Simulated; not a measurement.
# Amorphous 28Y₂O₃-72Al₂O₃ (mol %): density of states

Amorphous 28Y₂O₃-72Al₂O₃ (mol %). The cell has 90 atoms. It was melted and quenched with a classical force field, with Er in place of Y, then relaxed with the functional used here. Calculated with the RPBE functional (a plane-wave cutoff of 420 eV and the Γ point alone). The curves show what each element contributes.

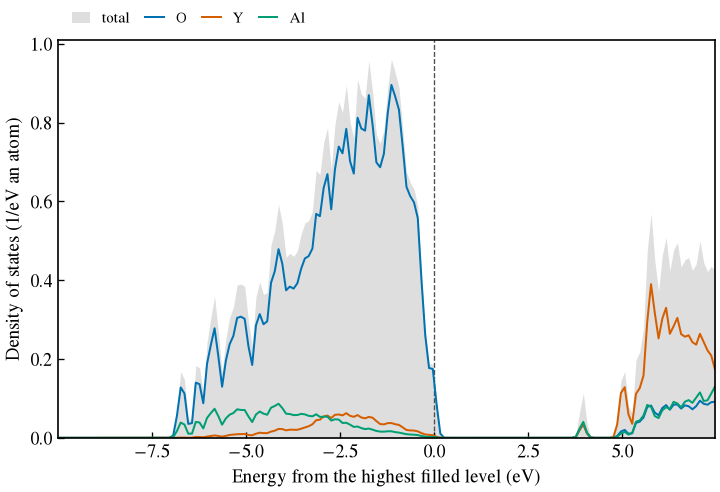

Filled and empty levels are 3.9 eV apart. Only the Γ point was run; other k-points may narrow this a little. The uppermost 1.5 eV of filled states are almost all O p. The lone peak at 3.9 eV is a single level: the Γ point catches only the bottom of that band, and more k-points would fill the empty stretch above it. Gaps from RPBE are as a rule too small. Another cell of the same composition would give somewhat different levels, above all at the edges of the gap, where single levels can stand apart from the rest.

Measured cost: 18 s on 4 threads of Intel Xeon Platinum 8488C (Sapphire Rapids), shared host (SCF and DOS, RPBE, Y5Al13O27, 90 atoms, k-mesh 1×1×1, cutoff 420 eV).
